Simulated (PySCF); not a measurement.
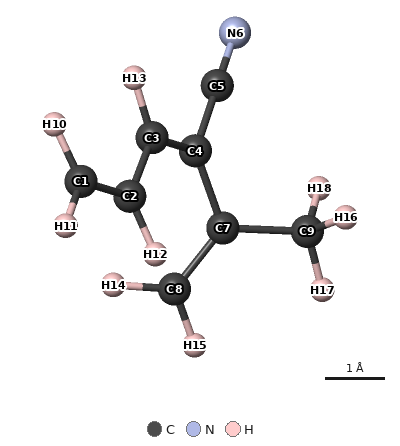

Figure 1. The structure (ball-and-stick view, seen at a tilt; atoms are numbered from 1 in the order of the input). Bond lengths as drawn: C–C 1.33 to 1.50 Å, C–H 1.08 to 1.09 Å and C–N 1.15 Å.

## Spin–spin coupling calculation of C8H9N

The run: spin–spin coupling calculation of C8H9N. Method and program: PBE0/IGLO-II indirect spin-spin coupling, non-relativistic, IEF-PCM chloroform (PySCF 2.14.0).

The geometry comes from this level: GFN2-xTB. It belongs to a series of runs on one base structure; here: solvent chloroform; PBE0/IGLO-II. Figures and captions count atoms from 1; the log counts them from 0 in places.

The input:
```
{"job": {"kind": "j", "xc": "PBE0", "basis": "IGLO-II", "solvent": "chloroform"}, "charge": 0, "multiplicity": 1}
C      1.884755    -1.909359    -1.799733
C      1.105064    -1.013074    -1.196727
C      0.936250    -0.963177     0.229711
C      0.068816    -0.161699     0.888958
C      0.097715    -0.161276     2.301808
N      0.116106    -0.160711     3.449408
C     -0.925808     0.734792     0.271197
C     -1.730895     0.312866    -0.696876
C     -0.988546     2.119787     0.841104
H      2.410925    -2.665990    -1.240860
H      2.013069    -1.924790    -2.867970
H      0.574568    -0.271258    -1.778383
H      1.590283    -1.601030     0.812663
H     -1.704149    -0.699421    -1.062926
H     -2.466132     0.965674    -1.136422
H     -0.031870     2.625674     0.709381
H     -1.765789     2.702137     0.353458
H     -1.193120     2.077172     1.910556
```

The first line tells a small driver script what to run in PySCF; the rest is the geometry in Å.

Launch command:
```bash
OMP_NUM_THREADS=1 python <driver script> task.json out
```

What the program printed:
```
coarse grid: 15336 points
cycle   1  E = -364.5548627599  dE =  1.256e+00  |g| = 5.154e-01  |ddm| = 3.557e+00
cycle   2  E = -364.4552684143  dE =  9.959e-02  |g| = 8.612e-01  |ddm| = 9.551e-01
cycle   3  E = -364.6104522782  dE = -1.552e-01  |g| = 1.835e-01  |ddm| = 6.216e-01
cycle   4  E = -364.6180443901  dE = -7.592e-03  |g| = 4.243e-02  |ddm| = 1.384e-01
cycle   5  E = -364.6184420539  dE = -3.977e-04  |g| = 1.089e-02  |ddm| = 3.706e-02
cycle   6  E = -364.6184709304  dE = -2.888e-05  |g| = 2.167e-03  |ddm| = 1.151e-02
cycle   7  E = -364.6184716671  dE = -7.366e-07  |g| = 1.310e-03  |ddm| = 2.396e-03
final grid: 149008 points
cycle   8  E = -364.5982852164  dE = -1.091e-04  |g| = 8.205e-03  |ddm| = 5.471e-02
cycle   9  E = -364.5982834910  dE =  1.725e-06  |g| = 8.576e-03  |ddm| = 1.320e-02
cycle  10  E = -364.5983012327  dE = -1.774e-05  |g| = 1.864e-03  |ddm| = 7.145e-03
cycle  11  E = -364.5983020361  dE = -8.034e-07  |g| = 3.588e-04  |ddm| = 1.396e-03
cycle  12  E = -364.5983020640  dE = -2.792e-08  |g| = 1.350e-04  |ddm| = 3.798e-04
cycle  13  E = -364.5983020678  dE = -3.759e-09  |g| = 5.190e-05  |ddm| = 1.319e-04
cycle  14  E = -364.5983020683  dE = -5.006e-10  |g| = 1.939e-05  |ddm| = 3.963e-05
```

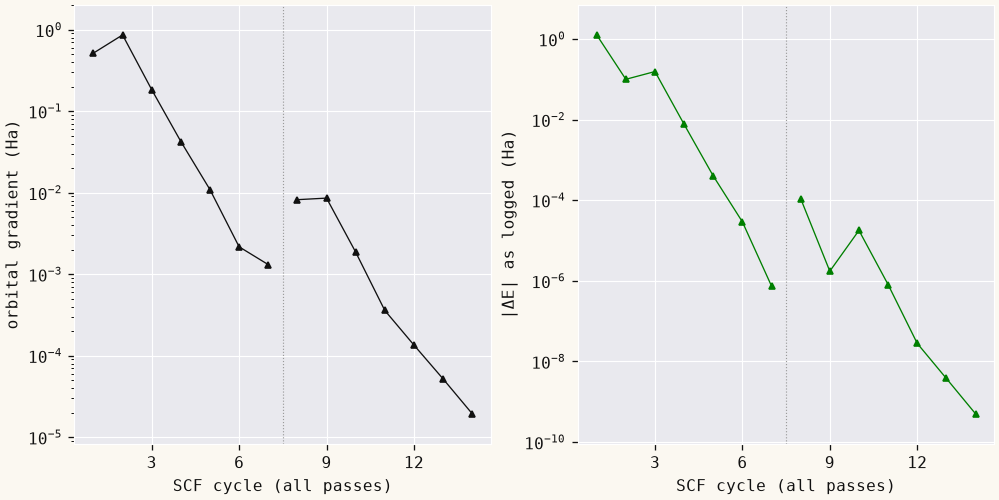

Figure 2. Convergence of the self-consistent field: orbital gradient and size of the energy change against the SCF cycle. The dotted line marks the change from a coarse to the final integration grid. The first 7 cycles use a coarse grid, the final grid takes over at cycle 8, and the field converges after 14 cycles in all.

```
converged SCF energy = -364.5983020683

Indirect spin-spin couplings (Hz)
  i      j    bonds     total        FC       PSO       DSO        SD
  0 C    9 H    1    146.439   145.975    -0.126     0.591         -
  0 C   10 H    1    152.115   151.678    -0.115     0.552         -
  0 C   11 H    2     -1.815    -0.164    -1.154    -0.497         -
  0 C   12 H    3      6.451     6.694    -0.241    -0.003         -
  0 C   13 H    6     -0.350    -0.392     0.041     0.002         -
  0 C   14 H    6     -0.521    -0.497     0.178    -0.202         -
  0 C   15 H    6     -0.389    -0.386     0.111    -0.113         -
  0 C   17 H    6     -0.268    -0.250     0.189    -0.208         -
  1 C    9 H    2     -5.095    -3.292    -1.312    -0.491         -
  1 C   10 H    2     -2.196    -0.472    -1.224    -0.500         -
  1 C   11 H    1    147.349   146.550    -0.170     0.969         -
  1 C   12 H    2     -0.195     0.494    -0.465    -0.224         -
  1 C   13 H    5      1.344     1.258    -0.287     0.372         -
  1 C   14 H    5      0.590     0.608     0.124    -0.143         -
  1 C   15 H    5      0.971     0.986    -0.031     0.015         -
  1 C   17 H    5      0.643     0.674     0.169    -0.200         -
  2 C    9 H    3     10.552    10.644    -0.155     0.063         -
  2 C   10 H    3     15.242    15.341     0.360    -0.458         -
  2 C   11 H    2      0.944     1.587    -0.460    -0.183         -
  2 C   12 H    1    148.820   148.318    -0.477     0.980         -
  2 C   13 H    4     -1.760    -1.750    -0.205     0.195         -
  2 C   14 H    4     -1.821    -1.759     0.256    -0.318         -
  2 C   15 H    4     -1.521    -1.507     0.042    -0.056         -
  2 C   16 H    4      0.819     0.851     0.273    -0.305         -
  2 C   17 H    4     -1.412    -1.402     0.238    -0.249         -
  3 C    9 H    4     -2.272    -2.401     0.322    -0.193         -
  3 C   10 H    4     -0.995    -1.062     0.340    -0.272         -
  3 C   11 H    3      4.485     4.771    -0.427     0.141         -
  3 C   12 H    2     -3.665    -2.217    -1.238    -0.210         -
  3 C   13 H    3      6.950     7.014    -0.236     0.172         -
  3 C   14 H    3     12.413    12.489     0.324    -0.401         -
  3 C   15 H    3      2.810     2.775    -0.105     0.140         -
  3 C   16 H    3      8.384     8.404     0.335    -0.354         -
  3 C   17 H    3      3.569     3.613    -0.158     0.114         -
  4 C    9 H    5      1.904     1.897     0.069    -0.062         -
  4 C   10 H    5      2.335     2.345     0.187    -0.197         -
  4 C   11 H    4     -1.555    -1.607     0.242    -0.191         -
  4 C   12 H    3      9.693     9.591    -0.170     0.272         -
  4 C   13 H    4     -1.573    -1.607     0.142    -0.108         -
  4 C   14 H    4     -0.616    -0.629     0.265    -0.252         -
  4 C   15 H    4     -1.249    -1.283    -0.062     0.096         -
  4 C   17 H    4     -1.282    -1.357    -0.387     0.462         -
  5 N    9 H    6      0.225     0.226    -0.050     0.049         -
  5 N   10 H    6      0.193     0.218    -0.111     0.086         -
  5 N   12 H    4      0.457     0.303     0.106     0.048         -
  6 C    9 H    5      1.153     1.200     0.141    -0.188         -
  6 C   10 H    5      1.149     1.182     0.114    -0.147         -
  6 C   11 H    4     -0.610    -0.726    -0.279     0.394         -
  6 C   12 H    3      8.987     9.105     0.273    -0.391         -
  6 C   13 H    2     -3.583    -1.844    -1.395    -0.344         -
  6 C   14 H    2     -1.935    -0.148    -1.426    -0.362         -
  6 C   15 H    2     -8.941    -8.919    -0.011    -0.011         -
  6 C   16 H    2     -4.507    -4.177    -0.266    -0.063         -
  6 C   17 H    2     -8.790    -8.804     0.014     0.001         -
  7 C    9 H    6     -0.634    -0.599     0.142    -0.177         -
  7 C   10 H    6     -0.780    -0.767     0.070    -0.083         -
  7 C   11 H    5      1.331     1.248    -0.362     0.445         -
  7 C   12 H    4     -1.874    -1.806     0.266    -0.334         -
  7 C   13 H    1    147.997   147.280    -0.029     0.745         -
  7 C   14 H    1    148.770   148.063     0.010     0.697         -
  7 C   15 H    3      5.989     6.121     0.243    -0.375         -
  7 C   16 H    3      5.697     6.027    -0.371     0.041         -
  7 C   17 H    3      6.579     6.698     0.249    -0.368         -
  8 C    9 H    6     -0.658    -0.638     0.159    -0.179         -
  8 C   10 H    6     -0.678    -0.662     0.135    -0.151         -
  8 C   11 H    5      0.339     0.336    -0.002     0.005         -
  8 C   12 H    4     -0.436    -0.433     0.284    -0.287         -
  8 C   13 H    3     10.422    10.528     0.374    -0.480         -
  8 C   14 H    3      6.952     7.087    -0.129    -0.005         -
  8 C   15 H    1    118.694   117.071     0.891     0.732         -
  8 C   16 H    1    120.690   119.168     0.808     0.714         -
  8 C   17 H    1    118.476   116.869     0.850     0.758         -
  9 H   10 H    2     -4.324    -4.310     3.536    -3.550         -
  9 H   11 H    3     15.922    16.528     2.577    -3.182         -
  9 H   12 H    4     -1.499    -1.570    -1.424     1.495         -
  9 H   13 H    7      0.399     0.453     0.331    -0.385         -
  9 H   14 H    7      0.328     0.425     0.827    -0.925         -
  9 H   15 H    7      0.301     0.367     0.447    -0.513         -
  9 H   16 H    7     -0.203    -0.124     0.694    -0.774         -
  9 H   17 H    7      0.196     0.271     0.623    -0.698         -
 10 H   11 H    3     10.976    11.405     0.117    -0.545         -
 10 H   12 H    4     -1.785    -1.591     1.464    -1.658         -
 10 H   13 H    7      0.391     0.412     0.009    -0.030         -
 10 H   14 H    7      0.371     0.432     0.469    -0.531         -
 10 H   15 H    7      0.308     0.361     0.341    -0.394         -
 10 H   16 H    7     -0.196    -0.136     0.494    -0.554         -
 10 H   17 H    7      0.189     0.266     0.682    -0.758         -
 11 H   12 H    3      9.998    10.287     2.500    -2.790         -
 11 H   13 H    6      0.234     0.028    -1.799     2.005         -
 11 H   17 H    6     -0.173    -0.120     0.742    -0.796         -
 12 H   13 H    5      0.743     0.824     0.734    -0.816         -
 12 H   14 H    5      0.512     0.658     1.372    -1.518         -
 12 H   15 H    5      0.494     0.568     0.663    -0.737         -
 12 H   17 H    5      0.362     0.452     0.884    -0.973         -
 13 H   14 H    2     -3.672    -3.726     3.260    -3.205         -
 13 H   15 H    4     -3.037    -2.875     1.527    -1.689         -
 13 H   17 H    4     -2.576    -2.416     1.459    -1.620         -
 14 H   15 H    4     -3.136    -2.980     0.974    -1.130         -
 14 H   16 H    4     -0.292    -0.350    -1.548     1.606         -
 14 H   17 H    4     -3.092    -2.941     0.975    -1.126         -
 15 H   16 H    2    -13.756   -13.709     2.459    -2.507         -
 15 H   17 H    2    -18.954   -18.972     2.261    -2.243         -
 16 H   17 H    2    -14.030   -14.000     2.424    -2.453         -
```

Key numbers:

| quantity | value |
| --- | --- |
| outcome | converged |
| total energy | −364.598302 hartree |
| HOMO | −6.84 eV |
| LUMO | −2.02 eV |
| dipole moment | 5.33 D |
| hardware | 1 CPU thread, shared host |
| wall time | 44 s |
| peak memory | 1.2 GiB |

Settings chosen away from the usual ones: solvent chloroform; PBE0/IGLO-II.

Hardware used: one thread of Intel Xeon Platinum 8488C. The machine was shared with other jobs.
